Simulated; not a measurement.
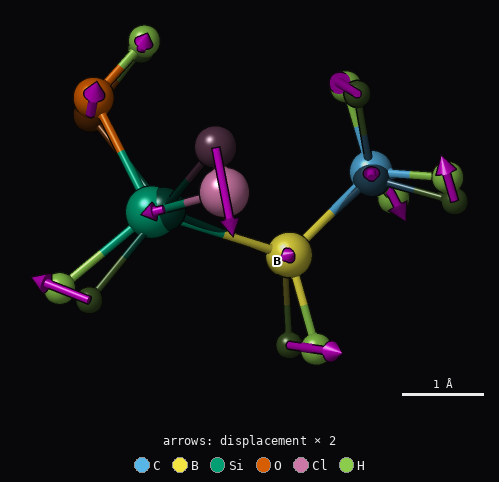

A relaxation of CH₆BClOSi (coarse preliminary run). The starting structure is drawn faded, the final one solid; purple arrows show the displacements, magnified 2 times. The two geometries are superimposed by the best rigid fit.

A ball-and-stick model, seen at a tilt.

The start comes from a force field.

Theory: RKS PBE-D4/def2-SVP.

The input:
```yaml
crystal:
  periodic: [false, false, false]
  atoms:
    - {symbol: C, position_ang: [-1.221200, 0.459900, -0.893500]}
    - {symbol: B, position_ang: [-0.090300, -0.550900, -0.793700]}
    - {symbol: Si, position_ang: [1.186500, -0.426800, 0.627200]}
    - {symbol: O, position_ang: [0.502400, -0.564000, 2.154100]}
    - {symbol: Cl, position_ang: [2.205800, 1.409900, 0.517100]}
    - {symbol: H, position_ang: [-1.201200, 1.046800, -1.880800]}
    - {symbol: H, position_ang: [-2.214500, -0.024600, -0.838500]}
    - {symbol: H, position_ang: [-1.167500, 1.265400, -0.090500]}
    - {symbol: H, position_ang: [0.009300, -1.396300, -1.549400]}
    - {symbol: H, position_ang: [2.202000, -1.512900, 0.519100]}
    - {symbol: H, position_ang: [-0.146000, 0.236400, 2.249400]}
basis:
  gaussian: {orbitals: def2-SVP}
hamiltonian: {xc: pbe, dispersion: d4}
relax: {f_tol: 0.03, max_steps: 200}
```

Launched with:
```bash
dft run in.yaml --threads 4 --pin off --events-out ev --progress --plain --max-ram 10444MiB
```

**What did the optimiser do to the structure, and how much energy did it gain?**

Cl5 moves most after the best rigid fit: 0.58 Å. By element the largest moves are Cl 0.58 Å, H 0.57 Å, O 0.30 Å, Si 0.16 Å, C 0.13 Å, B 0.11 Å. Among the contacts that change: B2–Si3 1.914 → 2.004 Å, B2–H9 1.138 → 1.221 Å, O4–H11 1.034 → 0.974 Å, C1–B2 1.520 → 1.564 Å. Among the angles between lasting bonds that change: B2–Si3–Cl5 109.9° → 93.5°, B2–Si3–H10 110.7° → 122.1°, Si3–O4–H11 106.0° → 114.2°. Among other motions, groups turn about B2–Si3 by about 30°. The energy falls by 10.5 kcal/mol in 15 accepted moves (16 points after the start). Largest force component: 2.2 eV/Å at the start, 0.027 eV/Å at the end. The line search rejected the trial step at point 10 of the run, counted from 0. Cost: 26 s on 4 threads of Arm Neoverse V1, on a shared host.
